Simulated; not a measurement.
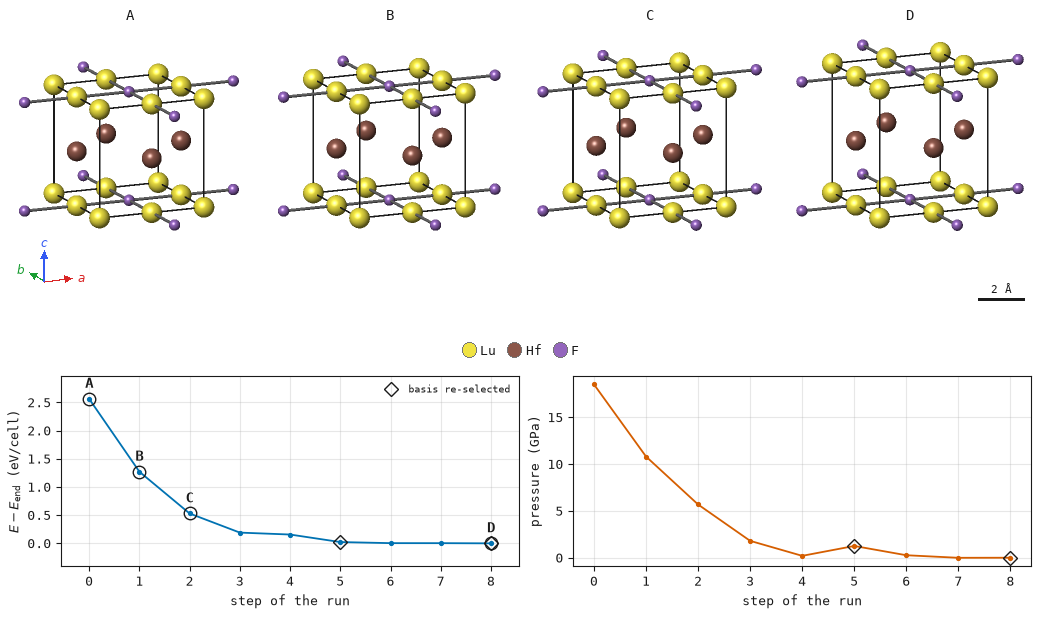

Frames of a relaxation of crystalline Lu3Hf2F (a generated structure, set up in P4/mmm) (coarse preliminary run), marked on the history of the run. Style: ball-and-stick. Shown: the cell of the calculation, slightly off an axis.

Computed with an electronic-structure code, DFT PBE, scalar-relativistic, plane waves, PAW. Settings: plane-wave cutoff 420 eV; k-point mesh 4 × 4 × 4; occupations gaussian; smearing width 0.1 eV; no spin polarisation; cell and atoms relaxed; force threshold 0.04 eV/Å; at most 70 steps.

### Describe the path.

Over 6 accepted moves (8 points after the start) the energy falls by 2.564 eV per cell of the calculation. All forces vanish by symmetry, so only the cell relaxes. The pressure goes from 18.52 to 0.01 GPa. The SCF was repeated twice at an unchanged geometry on a basis and grid sized afresh for the cell, which shifted the energy by 0.134 eV per cell of the calculation at most. No atom moves by more than 0.005 Å relative to the cell. The volume changes by +27.4 %, with a = b 5.038 → 5.218 Å (+3.6 %), c 4.942 → 5.869 Å (+18.8 %). Some distances before and after: Hf–Lu 2.471 → 2.935 Å, Hf–Lu 3.529 → 3.927 Å, Lu–Lu 3.562 → 3.690 Å, Lu–Lu 2.519 → 2.609 Å. The space group stays P4/mmm (No. 123). Energy changes below include the shifts from bases selected anew. From step 0 to 1: volume +7.6 %, energy −1.293 eV per cell of the calculation. From step 1 to 2: volume +6.5 %, energy −0.741 eV per cell of the calculation. From step 2 to 8: volume +11.2 %, energy −0.530 eV per cell of the calculation.

| step | E − E(0), meV/atom | pressure, GPa | volume, Å³/atom | note |
| --- | --- | --- | --- | --- |
| 0 | 0.00 | 18.52 | 20.904 |  |
| 1 | -215.48 | 10.81 | 22.489 |  |
| 2 | -339.04 | 5.69 | 23.957 |  |
| 3 | -395.61 | 1.81 | 25.294 |  |
| 4 | -401.29 | 0.21 | 25.949 |  |
| 5 | -423.58 | 1.26 | 25.949 | same geometry, new basis |
| 6 | -426.76 | 0.27 | 26.479 |  |
| 7 | -426.83 | 0.00 | 26.633 |  |
| 8 | -427.39 | 0.01 | 26.633 | same geometry, new basis |

Limits of the set-up: without a dispersion correction the spacing of layers or molecules that only dispersion holds together is unreliable.

Timing: the PBE cell relaxation behind this (6 atoms in its input) needed 7 min of wall time on one thread of Intel Xeon at 2.5 GHz (Skylake/Cascade Lake), with a peak memory of 0.57 GiB. Command: `dft run input.yaml --threads 1 --pin off --max-ram 2560MiB --backend cpu --events-out ev --progress --plain --runs-dir out`. The host was shared, so the time is rough. The program was a development build.
